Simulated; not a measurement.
# Calculations on AlSiH6O2F

### Relaxation

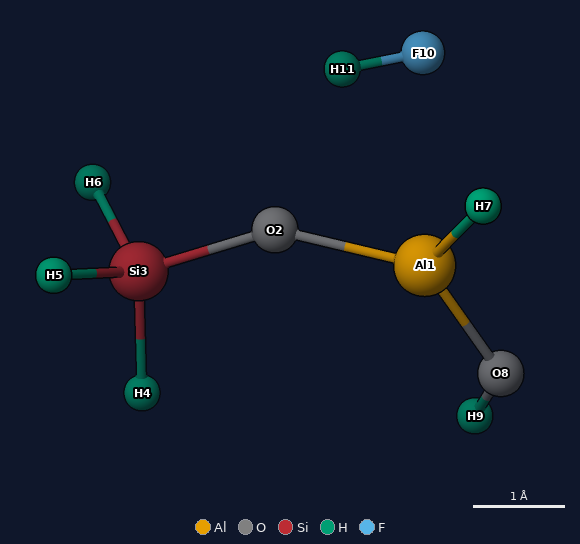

Starting structure of AlSiH6O2F. A ball-and-stick model, seen face on.

The run was meant to prepare an end point of a later path (reaction) calculation, from a guessed geometry; whether the relaxed structure still is that end point isn't judged here.

Computed with RKS B3LYP-D4/def2-SVP.

Input file:
```yaml
crystal:
  periodic: [false, false, false]
  atoms:
    - { symbol: Al, position_ang: [-0.029885, -0.267674, 0.070766] }
    - { symbol: O, position_ang: [-0.437872, -0.0902, 1.771911] }
    - { symbol: Si, position_ang: [-1.331654, -0.531716, 3.09674] }
    - { symbol: H, position_ang: [-2.565616, -1.269884, 2.683322] }
    - { symbol: H, position_ang: [-0.531941, -1.403322, 4.008026] }
    - { symbol: H, position_ang: [-1.742509, 0.696761, 3.843059] }
    - { symbol: H, position_ang: [1.469358, -0.268562, -0.357122] }
    - { symbol: O, position_ang: [-1.23091, -0.593414, -1.08239] }
    - { symbol: H, position_ang: [-2.182889, -0.611626, -0.943499] }
    - { symbol: F, position_ang: [-0.194862, 2.534274, 0.709805] }
    - { symbol: H, position_ang: [-0.280219, 2.093862, 1.524583] }
basis:
  gaussian: { orbitals: def2-SVP }
hamiltonian:
  xc: b3lyp
  dispersion: d4
relax:
  f_tol: 0.03
  max_steps: 50
output:
  orbitals: {}
```

Launched with:
```bash
dft run input.yaml --threads 4 --pin off --max-ram 5120MiB --backend cpu --events-out ev --progress --plain --runs-dir out
```

> Where does the relaxation end?

The atom that moves furthest after the best rigid fit is F10 (1.71 Å). By element the largest moves are F 1.71 Å, O 1.55 Å, H 1.39 Å, Al 0.77 Å, Si 0.56 Å. Among the contacts that change: F10–H11 0.930 → 3.439 Å, Si3–O8 4.181 → 2.177 Å, O2–H11 2.204 → 0.966 Å, Al1–F10 2.879 → 1.677 Å. New bonds form, among them: Al1–F10 (2.88 → 1.68 Å), O2–H11 (2.20 → 0.97 Å). Bonds break, among them: F10–H11 (0.93 → 3.44 Å). Bond angles that change, for instance: O2–Al1–O8 120.8° → 79.1°, Al1–O2–Si3 150.6° → 110.0°, O2–Si3–H6 109.2° → 92.8°. Among other motions, groups turn about O2–Si3 by about 35°. The energy falls by 122.5 kJ/mol in 38 accepted moves (43 points after the start). The largest force component goes from 0.73 to 0.02 eV/Å. The line search rejected the trial steps at points 4, 16, 18, 36, 40 of the run, counted from 0. Cost: 74 s on 4 threads of Arm Neoverse V2, with other jobs on the host, peak memory 0.23 GiB.

Step by step:

| step | E − E(0), kJ/mol | largest force component, eV/Å | note |
| --- | --- | --- | --- |
| 0 | 0.00 | 0.7280 |  |
| 1 | -14.87 | 0.3850 |  |
| 2 | -30.31 | 0.4273 |  |
| 3 | -37.80 | 0.6861 |  |
| 4 | -37.32 | 0.8034 | rejected |
| 5 | -42.10 | 1.1320 |  |
| 6 | -44.56 | 0.2416 |  |
| 7 | -45.21 | 0.4511 |  |
| 8 | -46.12 | 0.1873 |  |
| 9 | -47.68 | 0.3598 |  |
| 10 | -49.62 | 0.2961 |  |
| 12 | -77.14 | 0.8499 |  |
| 13 | -92.43 | 0.8926 |  |
| 15 | -92.88 | 1.6723 |  |
| 17 | -99.09 | 0.2299 |  |
| 19 | -99.76 | 0.0923 |  |
| 20 | -100.04 | 0.0587 |  |
| 22 | -100.89 | 0.0684 |  |
| 24 | -101.65 | 0.1853 |  |
| 26 | -105.05 | 0.1999 |  |
| 27 | -106.22 | 0.3704 |  |
| 29 | -110.79 | 0.1353 |  |
| 31 | -112.62 | 0.5080 |  |
| 33 | -114.36 | 0.8691 |  |
| 34 | -116.15 | 0.6161 |  |
| 36 | -116.41 | 1.3246 | rejected |
| 38 | -121.86 | 0.3739 |  |
| 40 | -122.23 | 0.1529 | rejected |
| 41 | -122.45 | 0.0441 |  |
| 43 | -122.47 | 0.0202 |  |

The structure at the end:

```xyz
11

Al   -0.0229    0.5049    0.0633
O    -0.2225    0.7287    1.9327
Si   -1.4401   -0.4249    2.5621
H    -2.8527   -0.2108    2.1604
H    -0.9791   -1.8187    2.7565
H    -1.3879    0.1637    3.9531
H     1.4701    0.2143   -0.3278
O    -1.1341   -0.8375    0.4464
H    -1.8739   -1.1624   -0.0769
F    -0.7801    1.7849   -0.7112
H     0.1643    1.3462    2.5667
```

The end point in the same view:

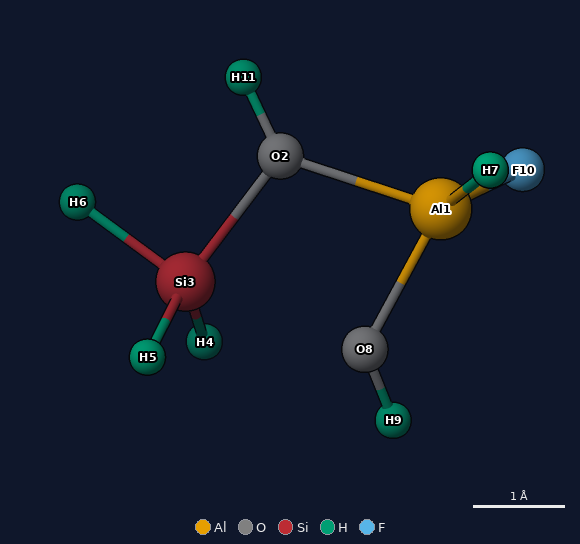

Limits of the set-up: the start holds two separate molecules, 2.2 Å apart at their closest, whose relative position is a soft coordinate.

### Relaxation

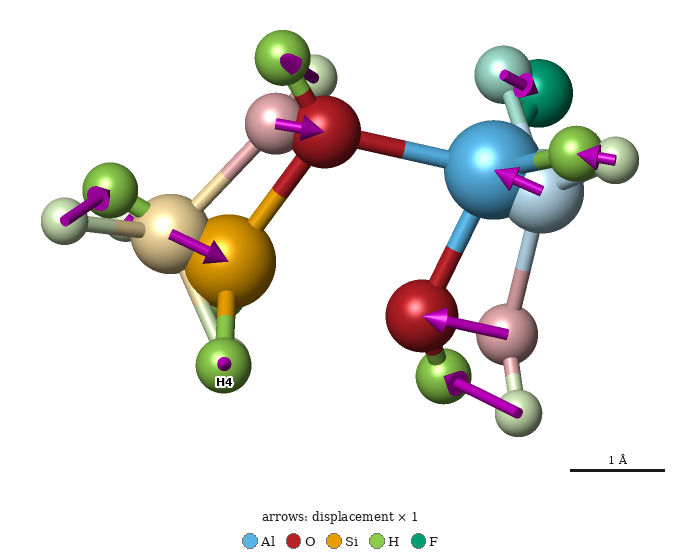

This is a relaxation of AlSiH₆O₂F. The starting structure is drawn faded, the final one solid; purple arrows show the displacements, at their true length. The two geometries are superimposed by the best rigid fit.

A ball-and-stick model, seen face on.

The run was meant to prepare an end point of a later path (reaction) calculation, from a guessed geometry; whether the relaxed structure still is that end point isn't judged here.

These are results of RKS B3LYP-D4/def2-SVP, not measurements.

Input
```yaml
crystal:
  periodic: [false, false, false]
  atoms:
    - { symbol: Al, position_ang: [-0.038574, 0.437035, -0.484314] }
    - { symbol: O, position_ang: [-0.009208, 0.23136, 2.472587] }
    - { symbol: Si, position_ang: [-1.383408, -0.398594, 3.210482] }
    - { symbol: H, position_ang: [-2.126531, -1.271915, 2.260343] }
    - { symbol: H, position_ang: [-0.941014, -1.21763, 4.371621] }
    - { symbol: H, position_ang: [-2.276363, 0.702823, 3.67578] }
    - { symbol: H, position_ang: [1.233378, -0.230609, -1.107745] }
    - { symbol: O, position_ang: [-1.634365, -0.127427, -0.579248] }
    - { symbol: H, position_ang: [-1.94278, -0.969141, -0.92195] }
    - { symbol: F, position_ang: [0.100185, 1.955746, 0.231257] }
    - { symbol: H, position_ang: [-0.04032, 1.176851, 2.196387] }
basis:
  gaussian: { orbitals: def2-SVP }
hamiltonian:
  xc: b3lyp
  dispersion: d4
relax:
  f_tol: 0.03
  max_steps: 50
```

Run as
```bash
dft run input.yaml --threads 4 --pin off --max-ram 5120MiB --backend cpu --events-out ev --progress --plain --runs-dir out
```

### Describe the change and its energy.

The energy falls by 86.8 kJ/mol in 31 accepted moves (34 points after the start). Largest force component: 0.74 eV/Å at the start, 0.008 eV/Å at the end. The line search rejected the trial steps at points 24, 26, 33 of the run, counted from 0. The atom that moves furthest after the best rigid fit is H6 (1.28 Å). By element the largest moves are H 1.28 Å, O 0.96 Å, Si 0.69 Å, Al 0.57 Å, F 0.56 Å. Some distances before and after: Si3–O8 3.808 → 2.169 Å, Al1–O2 2.964 → 1.893 Å, Al1–Si3 4.020 → 3.016 Å, O2–Si3 1.682 → 1.791 Å. New bonds form, among them: Al1–O2 (2.96 → 1.89 Å). Among the angles between lasting bonds that change: O2–Si3–H5 107.8° → 92.6°, H4–Si3–H6 109.5° → 117.8°, H5–Si3–H6 109.9° → 103.0°. Among other motions, groups turn about O2–Si3 by about 140°, Al1–O8 by about 130°. Cost: 58 s on 4 threads of Arm Neoverse V2, on a shared host, peak memory 0.23 GiB.

### Path

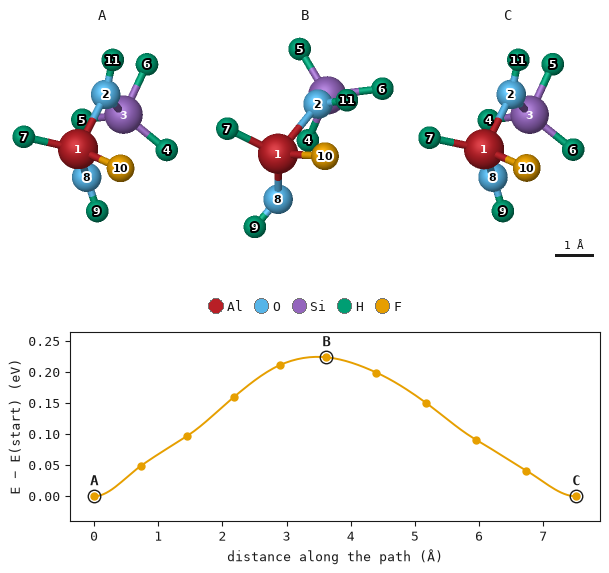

A nudged-elastic-band calculation for AlSiH$_{6}$O$_{2}$F. Images are numbered from 0 (start) to 10 (end). Frames A to C are images 0, 5, 10. A ball-and-stick model, seen from a free direction.

Level of theory: RKS B3LYP-D4/def2-SVP. Settings: 9 movable images; climbing image; force threshold 0.05 eV/Å; iteration limit 60; starting path through a guess of the saddle point.

### Read off the barrier and say what moves.

No bond forms or breaks between the ends. Among the angles between lasting bonds that change up to the highest image: Al1–O2–H11 133.0° → 100.8°, Al1–O2–Si3 110.0° → 131.7°. The two ends have the same energy, and the highest point, image 5, lies 0.224 eV above the start. The band converged in 16 iterations, with a climbing image at the top.

Cost: 3.5 min on 4 threads of Arm Neoverse V2, on a shared host, peak memory 0.24 GiB.
